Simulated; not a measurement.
# The alpha-Ga2Se3 ferroelectric layer monolayer between two gates

Wanted: Fermi level and gate voltage of the alpha-Ga2Se3 ferroelectric layer monolayer as it is charged.

Program: an electronic-structure code. Level of theory: plane-wave DFT, LDA, built-in PAW. Results are calculated unless marked as measured.

### Step 1. Set-up

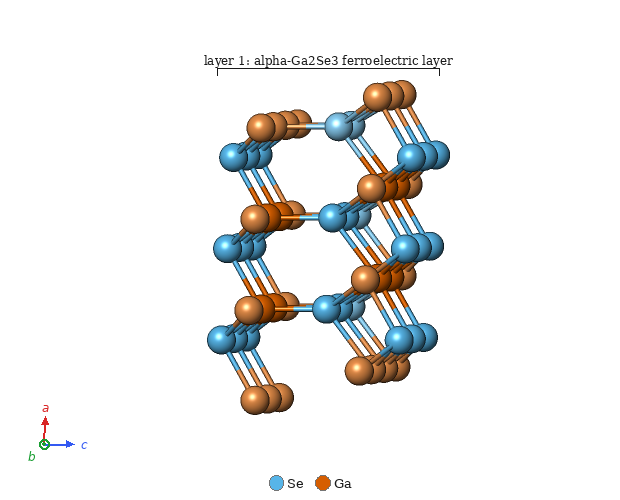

The starting structure, seen from the side, with the c axis across the page (selenium blue, gallium orange). 2×2×1 cells are drawn. Some periodic images of atoms are drawn too.

The cell holds 5 atoms: 3 Se and 2 Ga. Cell: a = 3.840 Å, b = 3.840 Å, c = 44.170 Å, α = 90.0°, β = 90.0°, γ = 120.0°. Vacuum lies along c.

### Step 2. Relaxation

The starting cell is a guess, so the in-plane lattice and the atoms are relaxed first, with the slab cut off from its images along the normal.

File input.yaml:

```yaml
crystal:
  lattice:
    - [3.84, 0.0, 0.0]
    - [-1.92, 3.3255375505, 0.0]
    - [0.0, 0.0, 44.1701484463]
  atoms:
    - { symbol: Se, position: [0.0, 0.0, 0.425626824] }
    - { symbol: Ga, position: [0.3333333333, 0.6666666667, 0.4536891258] }
    - { symbol: Se, position: [0.3333333333, 0.6666666667, 0.5084772595] }
    - { symbol: Ga, position: [0.6666666667, 0.3333333333, 0.5460735201] }
    - { symbol: Se, position: [0.0, 0.0, 0.574373176] }
  periodic: [true, true, false]
kpoints:
  mp_grid: { grid: [12, 12, 1] }
hamiltonian:
  xc: lda
scf:
  occupations: { method: fermi_dirac, width: 0.05 }
  convergence: { dr2_threshold: 1.0e-09 }
relax:
  f_tol: 0.004
  max_steps: 90
  cell: {}
output:
  write_potential: true
  write_density: true
  volumetric_format: npy
```

Command:

```sh
> dft run input.yaml --threads 4 --pin off --max-ram 12288MiB --backend cpu --events-out ev --progress --plain --runs-dir out
```

Numbers of over 12 decimals in the logs are rounded to 6 here.

What it wrote:

```text
Warning: relax.cell: scf.convergence.dr2_threshold = 1e-9 eV is looser than the 1.82103044212e-10 eV advised for a relaxation that steers and ends on the stress (1e-10 eV for each atom of the cell: 5, times the square of relax.cell.stress_2d_tol = 0.05 N/m over 16.6 Å (the atoms' height at the walk's start and 5 Å past either face), 3.017e-2 GPa, over a crystal's default 0.05). What an SCF threshold leaves in a stress goes as its square root, and in the free energy as the threshold itself, and one threshold admits the most on a small cell: [figures from the program's tests cut] Set scf.convergence.dr2_threshold to 1.82103044212e-10 eV or tighter. [rest of the remark cut]
Engine: dft, aarch64-unknown-linux-gnu
Pseudopotentials: kind: paw
Pseudopotential: Se, paw, valence charge 16, recommended cutoff 420 eV (normal), Se.paw
Pseudopotential: Ga, paw, valence charge 13, recommended cutoff 420 eV (normal), Ga.paw
Functional definition: SPW92
  exchange = slater_x
  correlation = pw_c
Crystal: 5 atoms, lattice volume = 564.056 Å³
Basis set: ecut = 420 eV, 10983 PW (Γ)
Bands: 45, of which v1, the nominal top of the filled ones, is band 37 counted from 1 (36 counted from 0)
Symmetry: 6 space group operations
Space group: P3m1 (ITA 156), of the structure as read, at distance tolerance 8.3e-5 Å
k-points: 19 of 144 (time reversal used)
Non-local potential: Se, projectors of the file, l = 0: 2, l = 1: 2, l = 2: 3, l = 3: 1
Non-local potential: Ga, projectors of the file, l = 0: 2, l = 1: 2, l = 2: 3, l = 3: 1
PAW form: soft (Blöchl's): semilocal exchange-correlation on the pseudo side does not see the compensation charge
PAW frozen core: Se, regenerated for the run's functional, and the local potential with it (the file was generated under x = pbe(κ = 0.804, μ = 0.219515), c = pbe(β = 0.066725))
PAW frozen core: Ga, regenerated for the run's functional, and the local potential with it (the file was generated under x = pbe(κ = 0.804, μ = 0.219515), c = pbe(β = 0.066725))
PAW one-centre angular grid: Se, 590 points (default); XC on 64 Gauss nodes
PAW one-centre angular grid: Ga, 590 points (default); XC on 64 Gauss nodes
Initial density: superposition of atomic densities (neutral atoms: chi_scale 0, normalization atom), corrected by the library's trained network
Initial wavefunctions: pseudopotential atomic-orbital guess
Functional: x = slater, c = lda
SCF iter   1: F=—  HF=-23565.776521 eV  |F-HF|=—  |Δ(HF+E_count)|=         —  Δρ=2.61e-3  dr2=1.96e-1  ethr=1.77e-3  ⟨swp⟩=11.7  Hψ=4175  notcnv=0  defer=21
preconditioner: auto → Resta (q_TF=auto, 1.945 Å⁻¹)  ε∞=1.5  [insulator: Δε(μ)=0.945 eV  Ē_g=14.071 eV  σ=0.050 eV  W_gap=1.00  n_scr=68 (ndim 8)  ℏωp=10.4 eV  f_vac=0.770  D(μ)=0.00/eV (n_scr^D=0)  ε∞_Penn≈1.5  vacuum switching on, ρ_ref=1.4e-2 e/Å³]
SCF iter   2: F=—  HF=-23565.870251 eV  |F-HF|=—  |Δ(HF+E_count)|=   9.37e-2  Δρ=3.86e-3  dr2=1.68e0  ethr=2.65e-4  ⟨swp⟩=4.6  Hψ=1781  notcnv=0  defer=46  recentre
preconditioner: auto → LDOS  [insulator: Δε(μ)=0.217 eV  Ē_g=13.858 eV  σ=0.050 eV  W_gap=0.66  n_scr=68 (ndim 8)  ℏωp=10.4 eV  f_vac=0.770  D(μ)=0.15/eV (n_scr^D=2)  ε∞_Penn≈1.6  β→1.0]
SCF iter   3: F=—  HF=-23565.754466 eV  |F-HF|=—  |Δ(HF+E_count)|=   1.16e-1  Δρ=1.76e-3  dr2=5.70e-2  ethr=2.65e-4  ⟨swp⟩=4.2  Hψ=1453  notcnv=0  defer=43
SCF iter   4: F=—  HF=-23565.751507 eV  |F-HF|=—  |Δ(HF+E_count)|=   2.96e-3  Δρ=6.89e-4  dr2=1.58e-2  ethr=7.70e-5  ⟨swp⟩=3.2  Hψ=1395  notcnv=0  defer=42
SCF iter   5: F=—  HF=-23565.748761 eV  |F-HF|=—  |Δ(HF+E_count)|=   2.75e-3  Δρ=2.48e-4  dr2=3.20e-4  ethr=2.13e-5  ⟨swp⟩=2.6  Hψ=1150  notcnv=0  defer=42
SCF iter   6: F=—  HF=-23565.748583 eV  |F-HF|=—  |Δ(HF+E_count)|=   1.78e-4  Δρ=9.74e-5  dr2=9.77e-5  ethr=4.32e-7  ⟨swp⟩=3.0  Hψ=1768  notcnv=0  defer=42
SCF iter   7: F=—  HF=-23565.748577 eV  |F-HF|=—  |Δ(HF+E_count)|=   6.25e-6  Δρ=2.69e-5  dr2=9.02e-6  ethr=1.32e-7  ⟨swp⟩=2.6  Hψ=1507  notcnv=0  defer=42
SCF iter   8: F=—  HF=-23565.748577 eV  |F-HF|=—  |Δ(HF+E_count)|=   9.26e-8  Δρ=1.76e-5  dr2=1.82e-6  ethr=1.22e-8  ⟨swp⟩=3.6  Hψ=1818  notcnv=0  defer=42
SCF iter   9: F=—  HF=-23565.748559 eV  |F-HF|=—  |Δ(HF+E_count)|=   1.84e-5  Δρ=5.29e-6  dr2=1.17e-7  ethr=2.45e-9  ⟨swp⟩=2.3  Hψ=1331  notcnv=0  defer=42
SCF iter  10: F=—  HF=-23565.748559 eV  |F-HF|=—  |Δ(HF+E_count)|=   1.35e-7  Δρ=2.38e-6  dr2=1.63e-8  ethr=1.58e-10  ⟨swp⟩=3.0  Hψ=1358  notcnv=0  defer=42
SCF iter  11: F=-23565.748559 eV  HF=-23565.748559 eV  |F-HF|=1.24e-10  |Δ(HF+E_count)|=   1.68e-8  Δρ=3.54e-7  dr2=4.25e-10  ethr=1.35e-12  ⟨swp⟩=9.0  Hψ=6450  notcnv=0
SCF 1 converged in 11 iterations: F = -23565.748559 eV  dr2 = 4.25e-10
  greatest PAW one-centre occupation: 1.000 electrons in one spin orbital (limit 2), on the Se atom at site 4 (counted from 0), in its partial waves of l = 2
relax step   1: F+E_penalty+E_count = -23565.74855904 eV  Δ(F+E_penalty+E_count) = +0.000e0 eV  max|allowed force component| = 1.118e0 eV/Å  Δτ_max = 0.0000 Å  P = -5.070 N/m  Ω = 564.056 Å³  fix = [c, alpha, beta]  reactions: c -0.000 N/m  (11 SCF iters, accepted)
Crystal: 5 atoms, lattice volume = 552.253 Å³
Basis set: ecut = 420 eV, 10791 PW (Γ)
Initial density: handed on by an earlier stage of this run
Initial wavefunctions: those handed on with the density
iter 1 solved again at ethr=2.15e-4 eV; its pass at ethr=3.10e-3 eV (dr2=1.59e-1 eV) is discarded
SCF iter   1: F=—  HF=-23566.016027 eV  |F-HF|=—  |Δ(HF+E_count)|=         —  Δρ=4.59e-3  dr2=1.59e-1  ethr=2.15e-4  ⟨swp⟩=3.8  Hψ=4812  notcnv=0
preconditioner: auto → Resta (q_TF=auto, 1.952 Å⁻¹)  ε∞=1.5  [insulator: Δε(μ)=0.947 eV  Ē_g=14.382 eV  σ=0.050 eV  W_gap=1.00  n_scr=56 (ndim 8)  ℏωp=10.5 eV  f_vac=0.777  D(μ)=0.00/eV (n_scr^D=0)  ε∞_Penn≈1.5  vacuum switching on, ρ_ref=1.5e-2 e/Å³]
SCF iter   2: F=—  HF=-23566.073726 eV  |F-HF|=—  |Δ(HF+E_count)|=   5.77e-2  Δρ=3.45e-3  dr2=1.08e0  ethr=2.15e-4  ⟨swp⟩=5.2  Hψ=2425  notcnv=0  defer=50  recentre
preconditioner: auto → LDOS  [insulator: Δε(μ)=0.242 eV  Ē_g=14.149 eV  σ=0.050 eV  W_gap=0.73  n_scr=56 (ndim 8)  ℏωp=10.5 eV  f_vac=0.777  D(μ)=0.12/eV (n_scr^D=2)  ε∞_Penn≈1.5  β→1.0]
SCF iter   3: F=—  HF=-23566.002396 eV  |F-HF|=—  |Δ(HF+E_count)|=   7.13e-2  Δρ=3.29e-3  dr2=7.57e-2  ethr=2.15e-4  ⟨swp⟩=5.3  Hψ=1729  notcnv=0  defer=52
SCF iter   4: F=—  HF=-23565.994003 eV  |F-HF|=—  |Δ(HF+E_count)|=   8.39e-3  Δρ=1.29e-3  dr2=1.15e-2  ethr=1.02e-4  ⟨swp⟩=3.0  Hψ=1196  notcnv=0  defer=55
[...]
SCF iter   8: F=—  HF=-23566.031719 eV  |F-HF|=—  |Δ(HF+E_count)|=   1.11e-7  Δρ=2.39e-6  dr2=3.05e-8  ethr=4.78e-10  ⟨swp⟩=2.8  Hψ=1553  notcnv=0  defer=3
SCF iter   9: F=—  HF=-23566.031719 eV  |F-HF|=—  |Δ(HF+E_count)|=   6.50e-9  Δρ=1.03e-6  dr2=5.76e-9  ethr=4.12e-11  ⟨swp⟩=3.0  Hψ=1736  notcnv=0  defer=3
SCF iter  10: F=-23566.031719 eV  HF=-23566.031719 eV  |F-HF|=2.40e-10  |Δ(HF+E_count)|=  5.93e-10  Δρ=3.06e-7  dr2=3.47e-10  ethr=1.35e-12  ⟨swp⟩=8.3  Hψ=6638  notcnv=0
SCF 3 converged in 10 iterations: F = -23566.031719 eV  dr2 = 3.47e-10
relax step   3: F+E_penalty+E_count = -23566.03171922 eV  Δ(F+E_penalty+E_count) = -3.972e-2 eV  max|allowed force component| = 2.371e-1 eV/Å  Δτ_max = 0.0317 Å  P = -0.179 N/m  Ω = 535.817 Å³  energy of the carried Pulay correction = +1.122e-3 eV  fix = [c, alpha, beta]  reactions: c -0.000 N/m  (10 SCF iters, accepted)
[...]
relax step   4: F+E_penalty+E_count = -23566.03551392 eV  Δ(F+E_penalty+E_count) = -3.795e-3 eV  max|allowed force component| = 2.782e-2 eV/Å  Δτ_max = 0.0215 Å  P = +0.049 N/m  Ω = 532.583 Å³  energy of the carried Pulay correction = +1.255e-3 eV  fix = [c, alpha, beta]  reactions: c +0.000 N/m  (9 SCF iters, accepted)
[...]
relax step   5: F+E_penalty+E_count = -23566.03563663 eV  Δ(F+E_penalty+E_count) = -1.227e-4 eV  max|allowed force component| = 9.847e-3 eV/Å  Δτ_max = 0.0064 Å  P = -0.008 N/m  Ω = 532.646 Å³  energy of the carried Pulay correction = +1.252e-3 eV  fix = [c, alpha, beta]  reactions: c -0.000 N/m  (8 SCF iters, accepted)
[...]
relax step   6: F+E_penalty+E_count = -23566.03564823 eV  Δ(F+E_penalty+E_count) = -1.160e-5 eV  max|allowed force component| = 4.237e-4 eV/Å  Δτ_max = 0.0017 Å  P = -0.001 N/m  Ω = 532.717 Å³  energy of the carried Pulay correction = +1.249e-3 eV  fix = [c, alpha, beta]  reactions: c -0.000 N/m  (7 SCF iters, accepted)
Initial wavefunctions: pseudopotential atomic-orbital guess (no wavefunctions were taken with the density)
iter 1 solved again at ethr=3.80e-7 eV; its pass at ethr=3.10e-3 eV (dr2=2.81e-4 eV) is discarded
SCF iter   1: F=—  HF=-23566.034338 eV  |F-HF|=—  |Δ(HF+E_count)|=         —  Δρ=2.75e-5  dr2=9.15e-7  ethr=3.80e-7  ⟨swp⟩=5.0  Hψ=7737  notcnv=0
preconditioner: auto → Resta (q_TF=auto, 1.963 Å⁻¹)  ε∞=1.5  [insulator: Δε(μ)=1.009 eV  Ē_g=14.439 eV  σ=0.050 eV  W_gap=1.00  n_scr=44 (ndim 8)  ℏωp=10.7 eV  f_vac=0.775  D(μ)=0.00/eV (n_scr^D=0)  ε∞_Penn≈1.5  vacuum switching on, ρ_ref=1.5e-2 e/Å³]
SCF iter   2: F=—  HF=-23566.034319 eV  |F-HF|=—  |Δ(HF+E_count)|=   1.90e-5  Δρ=1.89e-5  dr2=6.82e-7  ethr=1.24e-9  ⟨swp⟩=3.5  Hψ=2101  notcnv=0
SCF iter   3: F=—  HF=-23566.034319 eV  |F-HF|=—  |Δ(HF+E_count)|=   1.21e-7  Δρ=4.45e-6  dr2=6.75e-7  ethr=9.21e-10  ⟨swp⟩=2.0  Hψ=1273  notcnv=0
SCF iter   4: F=—  HF=-23566.034319 eV  |F-HF|=—  |Δ(HF+E_count)|=   1.33e-7  Δρ=4.97e-6  dr2=2.58e-6  ethr=9.12e-10  ⟨swp⟩=3.3  Hψ=1343  notcnv=0  recentre
SCF iter   5: F=—  HF=-23566.034319 eV  |F-HF|=—  |Δ(HF+E_count)|=   2.07e-7  Δρ=2.03e-6  dr2=1.10e-7  ethr=9.12e-10  ⟨swp⟩=2.0  Hψ=953  notcnv=0
SCF iter   6: F=—  HF=-23566.034319 eV  |F-HF|=—  |Δ(HF+E_count)|=   1.12e-8  Δρ=5.76e-7  dr2=6.62e-9  ethr=1.49e-10  ⟨swp⟩=1.5  Hψ=991  notcnv=0
SCF iter   7: F=-23566.034319 eV  HF=-23566.034319 eV  |F-HF|=6.69e-10  |Δ(HF+E_count)|=  9.46e-11  Δρ=1.83e-7  dr2=1.90e-10  ethr=1.35e-12  ⟨swp⟩=12.3  Hψ=7126  notcnv=0
SCF 7 converged in 7 iterations: F = -23566.034319 eV  dr2 = 1.90e-10
relax step   7: F+E_penalty+E_count = -23566.03431874 eV  Δ(F+E_penalty+E_count) = +1.329e-3 eV  max|allowed force component| = 3.063e-4 eV/Å  Δτ_max = 0.0000 Å  P = -0.000 N/m  Ω = 532.717 Å³  fix = [c, alpha, beta]  reactions: c -0.000 N/m  stress off target by 1.00e-4 N/m on what of the cell is left free  SCF on the basis re-selected at this cell (its energy is not comparable with the rows above)  (7 SCF iters)
basis re-selected at this cell: Δ(F+E_penalty+E_count) = +1.329e-3 eV, ΔP = +0.001 N/m vs the last step (what re-selecting the basis moved, of the pressure what is left beyond the Pulay correction that the steps carried, after the strain that the cell walked since its last selection, with what the two solves' SCF thresholds leave and, on support functions, any second-order correction that the steps lacked; it is no measure of the basis error at this ecutwfc). The dense FFT grid was sized anew with the basis: this SCF ran on 25×25×300 points, the steps before it on 27×27×300, so part of this shift can come from that change (see relax.cell in the input reference). [rest of the remark cut]
WARN: The output density's exchange-correlation potential varies sharply where the density is thin. Do not read a vacuum level from v_tot or v_xc, or from such a field of the output density. On a cell that repeats whose density bears no net charge and no dipole along the vacuum's axis use v_es (v_loc + v_h of the components); under efield.dipole_correction with no amplitude use v_es + v_field, which holds any externa [...]
SCF converged after 7 iterations
Free energy (F): -23566.034319 eV
Harris-Foulkes:  -23566.034319 eV  (|F-HF|=6.69e-10)
Internal energy: -23566.034316 eV  (E = F + TS)
E sigma→0 (E₀):  -23566.034317 eV
Entropy (-TS):   -0.000003 eV (-0.001 meV/atom)
Fermi energy:    -5.019256 eV
--- Per-component energies (eV) ---
  E_band       = -2270.139097
  E_kinetic    = 591.596385
  E_local      = -351449.078228  (includes V_loc(G=0)·N_el)
  E_nonlocal   = -911.033781
  E_hartree    = 175052.475402
  E_xc         = -448.398795
  E_vxc        = -412.803930  (∫ρ·V_xc dr)
  E_paw        = -9310.242359  (= ΣΔE_a)
  E_vpaw       = -193.765055  (= ΣTr[D̂ρ^β])
  E_aug_tail   = -0.002053  (compensation charges beyond the density's cutoff)
  E_ewald      = 162898.540066
  E_core_change = 10.109047  (= ΣΔE_core)
  E_smearing   = -0.000003  (= −TS)
  E_closure    = 0.000000  (closes the sum)
  Σ components = -23566.034319   (vs F -23566.034319, Δ=0.00e0)
--- Forces (eV/Å), atoms counted from 1 ---
  atom   1  Se     0.00000000    -0.00000000     0.00004240
  atom   2  Ga     0.00000000     0.00000000     0.00023934
  atom   3  Se    -0.00000000     0.00000000     0.00051880
  atom   4  Ga     0.00000000    -0.00000000     0.00026152
  atom   5  Se     0.00000000     0.00000000     0.00000023
  max |Σ_I F_I| component: 1.06e-3 eV/Å
--- 2D stress c σ (N/m, compression-positive) ---
       -0.000100      -0.000000      -0.000000
       -0.000000      -0.000100       0.000000
       -0.000000       0.000000      -0.000000
  P = ½ c Tr σ = -0.0001 N/m
--- Band table (eV; the first three rows and the last of 19) ---
  k-point 0: bands = [... 33 lower, -5.9392, -5.9392, -5.7777, -5.7777, -4.5513, -3.4868, -1.9509, -1.1447, ... 4 higher]
  k-point 1: bands = [... 33 lower, -6.6264, -6.2684, -6.0296, -5.6089, -4.0583, -3.0453, -1.6525, -1.4416, ... 4 higher]
  k-point 2: bands = [... 33 lower, -6.9920, -6.7343, -6.5779, -5.5602, -3.5430, -2.8145, -1.9113, -1.0263, ... 4 higher]
  k-point 18: bands = [... 33 lower, -8.6455, -8.1936, -7.7457, -6.1670, -3.7142, -3.0536, -1.4730, -0.5846, ... 4 higher]
  the weakly bound empty levels are not read free of the cell's end (no_gap_told)
--- Relaxed structure (6 steps of the walk, 6 accepted, 1 SCFs on fresh bases) ---
  F+E_penalty+E_count = -23566.03431874 eV   max|allowed force component| = 3.063e-4 eV/Å   (the final SCF, on the basis selected at the relaxed cell)
  cell:  # Å, volume = 532.7168 Å³
    - [3.731801, 0, 0]
    - [-1.865900, 3.231834, 0]
    - [0, 0, 44.1701484463]
  atoms:
    - { symbol: Se, position: [-8.453807003139617e-18, -3.330669073907782e-17, 0.429932] }
    - { symbol: Ga, position: [0.333333, 0.666667, 0.455601] }
    - { symbol: Se, position: [0.333333, 0.666667, 0.507977] }
    - { symbol: Ga, position: [0.666667, 0.333333, 0.543397] }
    - { symbol: Se, position: [-1.9287318311677167e-17, -3.330669073907782e-17, 0.571332] }
```

Elapsed: 89 s, on 4 threads of Arm Neoverse V1, shared host; peak memory 1 GiB; 5.8 min of CPU time.

Relaxation path:

| step | energy less that of the first step (eV) | largest force component (eV/Å) | volume (Å³) |
| --- | --- | --- | --- |
| 1 | 0.0000 | 1.1179 | 564.06 |
| 2 | -0.2434 | 0.4465 | 552.25 |
| 3 | -0.2832 | 0.2371 | 535.82 |
| 4 | -0.2870 | 0.0278 | 532.58 |
| 5 | -0.2871 | 0.0098 | 532.65 |
| 6 | -0.2871 | 0.0004 | 532.72 |
| 7* | -0.2858 | 0.0003 | 532.72 |

Relaxation steps marked * repeat the geometry before them on a plane-wave basis chosen anew for their cell, so energy and pressure can jump there.

The run keeps the 6 symmetry operations that it works with, so distortions that break them were not tested.

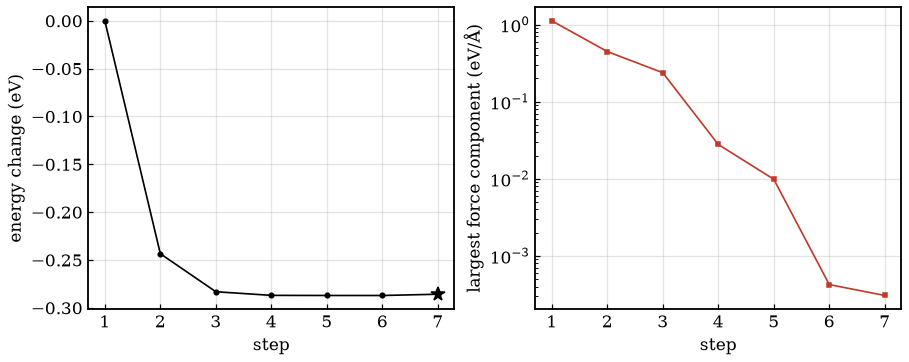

Energy and largest force along the relaxation. Stars mark steps on a basis chosen anew.

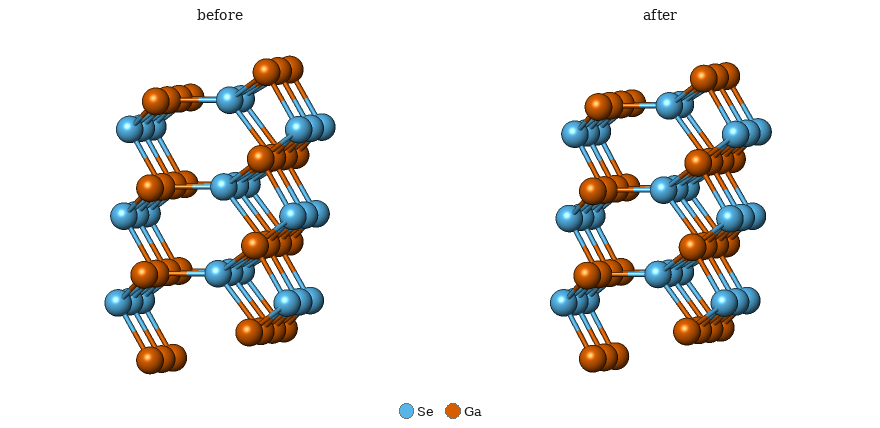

Before and after, at one scale.

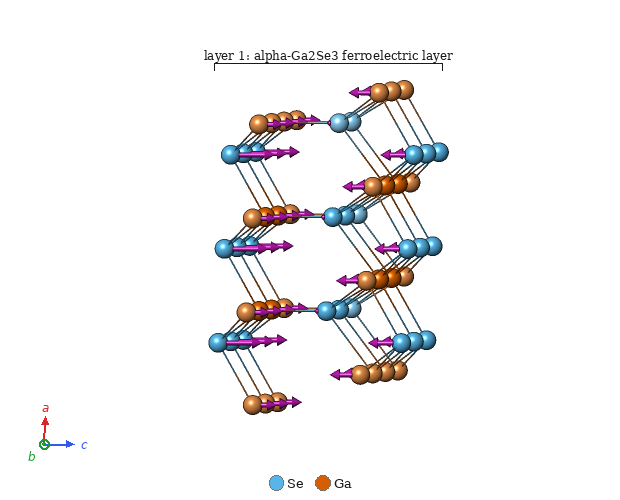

Displacements in the relaxation, exaggerated, measured against the changing cell; the longest in the cell stands for 0.19 Å. 2×2×1 cells are drawn. Some periodic images of atoms are drawn too.

| cell as run | before | after | change |
| --- | --- | --- | --- |
| a (Å) | 3.840 | 3.732 | -2.8 % |
| b (Å) | 3.840 | 3.732 | -2.8 % |

The atoms that moved most (Å, along periodic axes as changes of fractional coordinates times the final cell, across vacuum about the mean position):

| atom | dx | dy | dz | length |
| --- | --- | --- | --- | --- |
| Se1 | 0.000 | 0.000 | 0.190 | 0.190 |
| Se5 | 0.000 | 0.000 | -0.134 | 0.134 |
| Ga4 | 0.000 | 0.000 | -0.118 | 0.118 |
| Ga2 | 0.000 | 0.000 | 0.084 | 0.084 |
| Se3 | 0.000 | 0.000 | -0.022 | 0.022 |

Final coordinates:

```xyz
5
Lattice="3.7318 0.0000 0.0000 -1.8659 3.2318 0.0000 0.0000 0.0000 44.1701" Properties=species:S:1:pos:R:3
Se    0.0000    0.0000   18.9902
Ga    0.0000    2.1546   20.1240
Se    0.0000    2.1546   22.4374
Ga    1.8659    1.0773   24.0019
Se    0.0000    0.0000   25.2358
```

The lattice constant a goes from 3.840 to 3.732 Å.

(Part 1 of 4 ends here.)

[Logs are printed without paths, hosts, clocks, repeated set-up lines and the standing remarks that a program may print on its own settings, such as how far it seeks lower states.]

[Hosts, paths, dates, database ids (printed as entryN), source tags and the programs' standing remarks are cut or masked in the printed files.]

[Maps of the electrostatic potential energy from the program leave out the sawtooth potential of an applied field or a dipole correction, so their vacuum need not be flat; planar profiles and work functions include it.]
